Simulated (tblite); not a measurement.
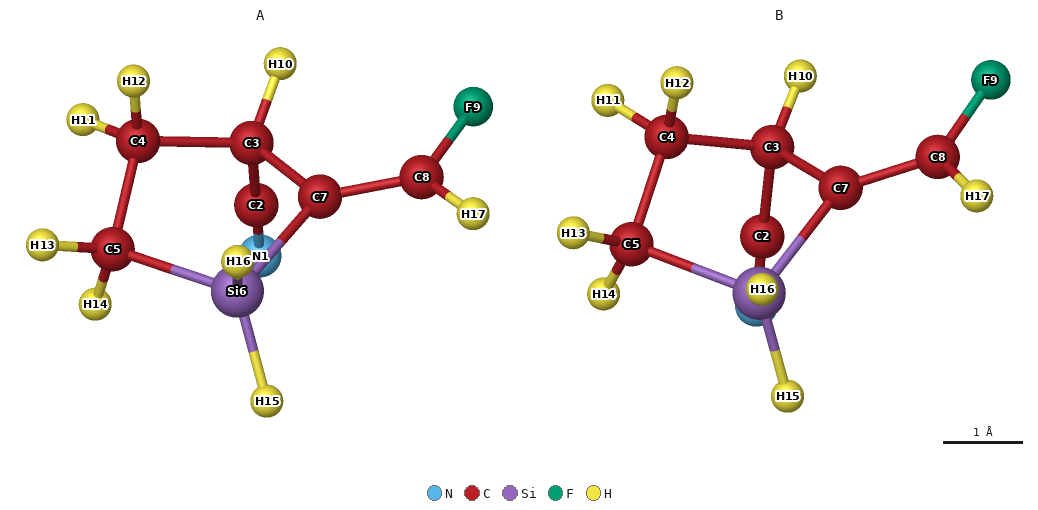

Two geometries of C6H8FNSi, drawn at one scale. One is the start of a relaxation, the other its converged end. The picture is a ball-and-stick view, seen from a free direction.

Level of theory: GFN2-xTB geometry optimisation, gas phase in tblite. 

Which one is relaxed?

Answer. Structure A is the relaxed one. The energy falls by 42.9 kJ/mol in 95 geometry steps. The atom that moves furthest after the best rigid fit is N1 (0.77 Å). By element the largest moves are N 0.77 Å, H 0.63 Å, F 0.47 Å, C 0.46 Å, Si 0.25 Å. Among the contacts that change: Si6–H16 1.430 → 1.465 Å, C2–C3 1.478 → 1.445 Å, C4–H11 1.122 → 1.092 Å, C4–C5 1.506 → 1.531 Å. Among the angles between lasting bonds that change: H13–C5–H14 114.0° → 106.9°, C7–C8–H17 118.6° → 125.3°, C4–C3–C7 101.9° → 107.9°. Among other motions, torsion angles change about C3–C7 by about 20°. The run took 1.2 s on 1 thread of Arm Neoverse N1 (shared host).
